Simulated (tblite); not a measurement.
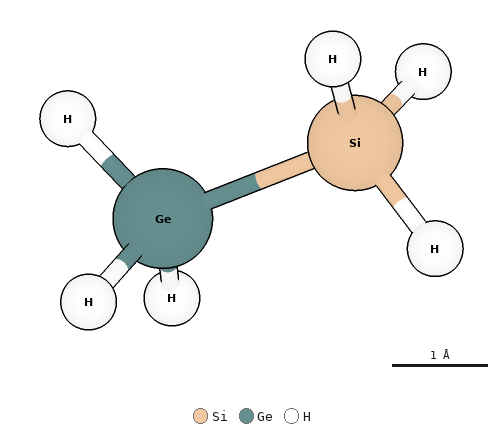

The structure as given in the input (ball-and-stick view, seen at a tilt). Sticks mark near contacts. Bond lengths as drawn: Ge–H 1.50 Å, Ge–Si 2.33 Å and H–Si 1.46 Å.

**Run report: GeSiH$_{6}$, geometry relaxation**

System: GeSiH$_{6}$ (Si(GeH3)H3).
Method: GFN2-xTB, R-SCC (tblite 0.8.0).

The geometry comes from this level: GFN2-xTB.

**Input (xtb_job.py)**
```python
# GFN2-xTB geometry optimisation
import json
import numpy as np
from tblite.interface import Calculator
from tblite.interface import symbols_to_numbers
from scipy.optimize import minimize

symbols = list(map(str, np.loadtxt("molecule.xyz", skiprows=2, usecols=0, dtype=str, ndmin=1)))
numbers = np.array(symbols_to_numbers(symbols))
positions = np.loadtxt("molecule.xyz", skiprows=2, usecols=(1, 2, 3), ndmin=2) / 0.52917721

calculator = Calculator("GFN2-xTB", numbers, positions, charge=0, uhf=0)
calculator.set("verbosity", 0)
calculator.set("accuracy", 0.01)
last, frames, energies, grads = [None], [], [], []

def fun(x):
    calculator.update(x.reshape(-1, 3))
    last[0] = calculator.singlepoint(last[0])
    return float(last[0].get('energy')), last[0].get('gradient').ravel()

def show(x):
    e, g = fun(x)
    frames.append(x.reshape(-1, 3).tolist())
    energies.append(e)
    grads.append(g.reshape(-1, 3).tolist())
    print(f"{len(energies) - 1:4d} {e:16.9f} {np.abs(g).max():12.3e} {np.linalg.norm(g):12.3e}")

print("step      energy/Eh       max grad     grad norm")
show(positions.ravel())
opt = minimize(fun, positions.ravel(), jac=True, method="BFGS", callback=show, options={"gtol": 3e-05, "maxiter": 500})
print("converged:", opt.success, "-", opt.message)
fun(opt.x)
wfn = last[0]
final = opt.x.reshape(-1, 3)
print("final geometry (angstrom)")
for s, p in zip(symbols, final * 0.529177210903):
    print(f"{s:<2} {p[0]:12.6f} {p[1]:12.6f} {p[2]:12.6f}")
print(f"E(total): {wfn.get('energy') * 627.5095:.8f} kcal/mol")
eps = np.atleast_2d(wfn.get("orbital-energies")) * 27.211386
occ = np.atleast_2d(wfn.get("orbital-occupations"))
filled = occ.sum(axis=0) if eps.shape[0] == 1 else occ[0]
homo = np.nonzero(filled > 0.5)[0].max()
print("  MO   occupation   energy/eV")
for i in range(max(0, homo - 4), min(eps.shape[1], homo + 5)):
    print(f"{i + 1:4d} {filled[i]:10.4f} {eps[0, i]:12.4f}")
mu = wfn.get("dipole") * 2.541746
print(f"dipole: {np.linalg.norm(mu):.4f} D, components " + " ".join(f"{c:.4f}" for c in mu))
q = wfn.get("charges")
print("Charges:", " ".join(f"{s}{i + 1}={c:+.4f}" for i, (s, c) in enumerate(zip(symbols, q))))
out = {k: np.asarray(wfn.get(k)).tolist() for k in ("energy", "gradient", "charges", "dipole", "orbital-energies", "orbital-occupations")}
out.update(symbols=symbols, positions=(positions * 0.529177210903).tolist(), final=final.tolist(), frames=frames, step_energies=energies, grads=grads, success=bool(opt.success))
json.dump(out, open("results.json", "w"))
```

**File molecule.xyz**
```
8

Si    -0.003690     0.007840    -1.216370
Ge     0.002810    -0.006310     1.113860
H      0.789800     1.092840     1.766280
H      0.567890    -1.243620     1.748270
H     -1.343130     0.117350     1.766240
H      1.366670    -0.010910    -1.729100
H     -0.671400     1.209080    -1.717810
H     -0.708940    -1.166280    -1.731380
```

Run on 1 thread of Intel Xeon @ 2.70GHz, 189 GiB of memory available, shared host.

Run as:
```bash
python xtb_job.py
```

**Output**
```
step      energy/Eh       max grad     grad norm
   0     -6.707419099    8.029e-05    1.913e-04
   1     -6.707419132    7.378e-05    1.546e-04
   2     -6.707419185    5.881e-05    1.212e-04
   3     -6.707419242    8.754e-05    1.677e-04
   4     -6.707419277    9.599e-05    1.806e-04
   5     -6.707419331    7.493e-05    1.510e-04
   6     -6.707419368    3.939e-05    7.892e-05
   7     -6.707419376    2.687e-05    5.822e-05
converged: True - Optimization terminated successfully.
final geometry (angstrom)
Si    -0.003505     0.007993    -1.215924
Ge     0.002665    -0.006470     1.114424
H      0.790471     1.092765     1.765566
H      0.568359    -1.243589     1.748863
H     -1.344104     0.116969     1.765617
H      1.366485    -0.011011    -1.729362
H     -0.671446     1.209074    -1.717928
H     -0.708914    -1.165742    -1.731265
E(total): -4208.96937904 kcal/mol
  MO   occupation   energy/eV
   3     2.0000     -12.0133
   4     2.0000     -12.0128
   5     2.0000     -11.6574
   6     2.0000     -11.6571
   7     2.0000     -10.6623
   8     0.0000      -5.5071
   9     0.0000      -5.5059
  10     0.0000      -5.0357
  11     0.0000      -3.6949
dipole: 1.2586 D, components -0.0051 0.0108 -1.2586
Charges: Si1=+0.4310 Ge2=+0.0223 H3=-0.0533 H4=-0.0535 H5=-0.0533 H6=-0.0977 H7=-0.0977 H8=-0.0977
```

**Trajectory as extended XYZ (Å, eV, eV/Å), 8 frames, from step=0 to step=7**
```
8
Properties=species:S:1:pos:R:3:forces:R:3 step=0 energy=-182.51817
Si   -0.0037    0.0078   -1.2164    0.0030  -0.0027   0.0004
Ge    0.0028   -0.0063    1.1139    0.0006   0.0008   0.0040
H     0.7898    1.0928    1.7663    0.0018  -0.0012  -0.0031
H     0.5679   -1.2436    1.7483    0.0017  -0.0001   0.0015
H    -1.3431    0.1173    1.7662   -0.0041  -0.0012  -0.0019
H     1.3667   -0.0109   -1.7291   -0.0023  -0.0003  -0.0003
H    -0.6714    1.2091   -1.7178   -0.0014   0.0019  -0.0014
H    -0.7089   -1.1663   -1.7314    0.0007   0.0028   0.0007
8
Properties=species:S:1:pos:R:3:forces:R:3 step=1 energy=-182.51817
Si   -0.0037    0.0078   -1.2164    0.0019  -0.0012   0.0008
Ge    0.0028   -0.0063    1.1139    0.0002   0.0003   0.0031
H     0.7898    1.0928    1.7663    0.0020  -0.0008  -0.0027
H     0.5679   -1.2436    1.7483    0.0016  -0.0001   0.0016
H    -1.3432    0.1173    1.7662   -0.0038  -0.0012  -0.0019
H     1.3666   -0.0109   -1.7291   -0.0015  -0.0003  -0.0006
H    -0.6714    1.2091   -1.7178   -0.0008   0.0010  -0.0010
H    -0.7089   -1.1663   -1.7314    0.0004   0.0023   0.0005
8
Properties=species:S:1:pos:R:3:forces:R:3 step=2 energy=-182.51817
Si   -0.0036    0.0078   -1.2163   -0.0001   0.0013   0.0017
Ge    0.0028   -0.0063    1.1140   -0.0006  -0.0006   0.0015
H     0.7899    1.0928    1.7662    0.0022  -0.0001  -0.0020
H     0.5679   -1.2436    1.7483    0.0015   0.0000   0.0017
H    -1.3433    0.1173    1.7662   -0.0030  -0.0011  -0.0019
H     1.3666   -0.0109   -1.7291   -0.0001  -0.0003  -0.0010
H    -0.6714    1.2091   -1.7179    0.0001  -0.0005  -0.0002
H    -0.7089   -1.1662   -1.7314    0.0000   0.0013   0.0002
8
Properties=species:S:1:pos:R:3:forces:R:3 step=3 energy=-182.51818
Si   -0.0035    0.0077   -1.2163   -0.0026   0.0045   0.0026
Ge    0.0028   -0.0063    1.1142   -0.0017  -0.0019  -0.0010
H     0.7900    1.0928    1.7660    0.0023   0.0010  -0.0009
H     0.5681   -1.2436    1.7484    0.0011   0.0003   0.0019
H    -1.3435    0.1172    1.7660   -0.0015  -0.0010  -0.0017
H     1.3665   -0.0109   -1.7292    0.0017  -0.0003  -0.0014
H    -0.6715    1.2092   -1.7179    0.0014  -0.0025   0.0008
H    -0.7089   -1.1661   -1.7313   -0.0007   0.0000  -0.0002
8
Properties=species:S:1:pos:R:3:forces:R:3 step=4 energy=-182.51818
Si   -0.0035    0.0078   -1.2162   -0.0031   0.0049   0.0026
Ge    0.0028   -0.0063    1.1142   -0.0019  -0.0023  -0.0020
H     0.7901    1.0928    1.7659    0.0020   0.0013  -0.0004
H     0.5681   -1.2436    1.7485    0.0008   0.0004   0.0018
H    -1.3437    0.1172    1.7660   -0.0007  -0.0009  -0.0016
H     1.3665   -0.0110   -1.7292    0.0020  -0.0003  -0.0014
H    -0.6715    1.2092   -1.7179    0.0017  -0.0028   0.0012
H    -0.7089   -1.1660   -1.7313   -0.0008  -0.0004  -0.0003
8
Properties=species:S:1:pos:R:3:forces:R:3 step=5 energy=-182.51818
Si   -0.0035    0.0078   -1.2161   -0.0025   0.0039   0.0018
Ge    0.0027   -0.0064    1.1144   -0.0016  -0.0022  -0.0026
H     0.7903    1.0928    1.7657    0.0011   0.0011   0.0000
H     0.5682   -1.2436    1.7487    0.0003   0.0007   0.0017
H    -1.3439    0.1171    1.7658    0.0005  -0.0007  -0.0013
H     1.3665   -0.0110   -1.7293    0.0016  -0.0001  -0.0009
H    -0.6715    1.2091   -1.7179    0.0015  -0.0022   0.0013
H    -0.7089   -1.1659   -1.7313   -0.0008  -0.0004  -0.0001
8
Properties=species:S:1:pos:R:3:forces:R:3 step=6 energy=-182.51818
Si   -0.0035    0.0080   -1.2160   -0.0008   0.0010   0.0003
Ge    0.0027   -0.0064    1.1144   -0.0006  -0.0014  -0.0020
H     0.7904    1.0928    1.7656   -0.0002   0.0004   0.0000
H     0.5684   -1.2436    1.7488   -0.0002   0.0009   0.0015
H    -1.3441    0.1170    1.7656    0.0013  -0.0005  -0.0009
H     1.3665   -0.0110   -1.7293    0.0003   0.0001  -0.0001
H    -0.6715    1.2091   -1.7179    0.0007  -0.0004   0.0010
H    -0.7089   -1.1658   -1.7313   -0.0006   0.0001   0.0002
8
Properties=species:S:1:pos:R:3:forces:R:3 step=7 energy=-182.51818
Si   -0.0035    0.0080   -1.2159    0.0001  -0.0002  -0.0003
Ge    0.0027   -0.0065    1.1144    0.0001  -0.0008  -0.0012
H     0.7905    1.0928    1.7656   -0.0006  -0.0001  -0.0003
H     0.5684   -1.2436    1.7489   -0.0003   0.0008   0.0014
H    -1.3441    0.1170    1.7656    0.0011  -0.0005  -0.0008
H     1.3665   -0.0110   -1.7294   -0.0003   0.0001   0.0002
H    -0.6714    1.2091   -1.7179    0.0003   0.0003   0.0007
H    -0.7089   -1.1657   -1.7313   -0.0004   0.0004   0.0004
```

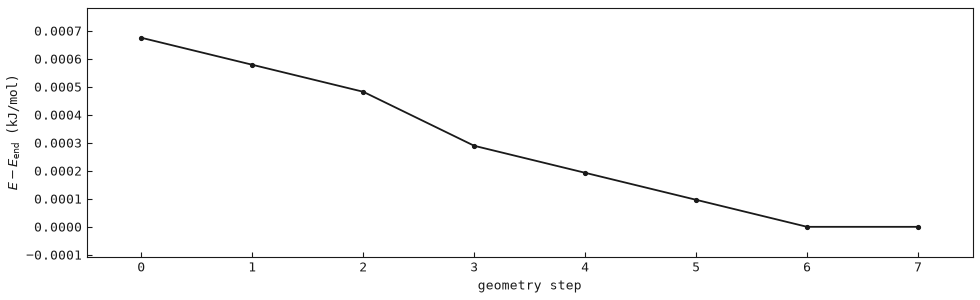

Progress of the relaxation, step by step (steps are counted from 0). The atoms keep their places after the best rigid fit (all moves are under 0.005 Å). The energy falls by next to nothing (0.0 kJ/mol) in 7 geometry steps. The largest force component goes from 0.0041 to 0.0014 eV/Å.

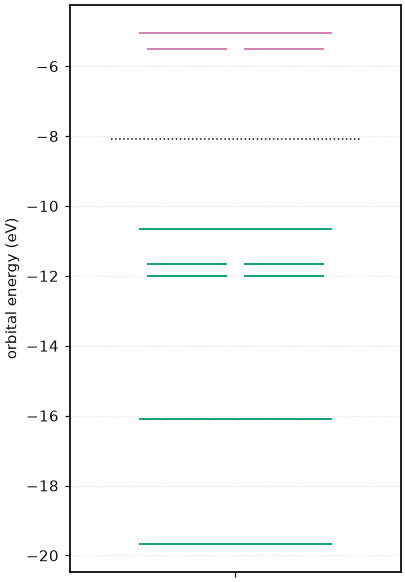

Orbital energies near the frontier; the dotted line parts filled from empty levels, and levels within 0.02 eV of each other stand side by side. Highest filled −10.66 eV, lowest empty −5.51 eV, 5.15 eV apart.

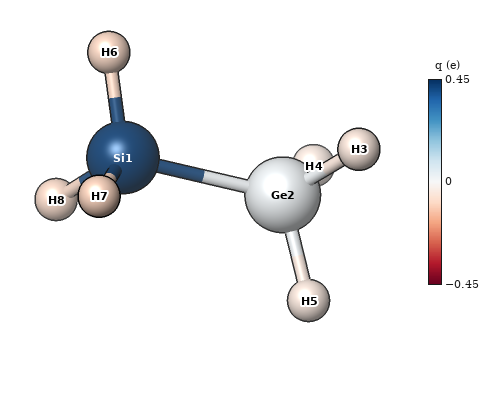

Mulliken charges, as the colour of each atom (ball-and-stick view, seen at a tilt; atoms are numbered from 1 in the order of the input). By element: Si +0.43, Ge +0.02 and H −0.10 to −0.05 e.

**Results in brief**

```json
{"quantity": "outcome", "value": "converged"}
{"quantity": "total energy", "value": "−6.707419 hartree"}
{"quantity": "basis functions", "value": "24"}
{"quantity": "largest force", "value": "0.002 eV/Å"}
{"quantity": "HOMO", "value": "−10.66 eV"}
{"quantity": "LUMO", "value": "−5.51 eV"}
{"quantity": "dipole moment", "value": "1.26 D"}
{"quantity": "wall time", "value": "0.66 s"}
{"quantity": "peak memory", "value": "0.081 GiB"}
```
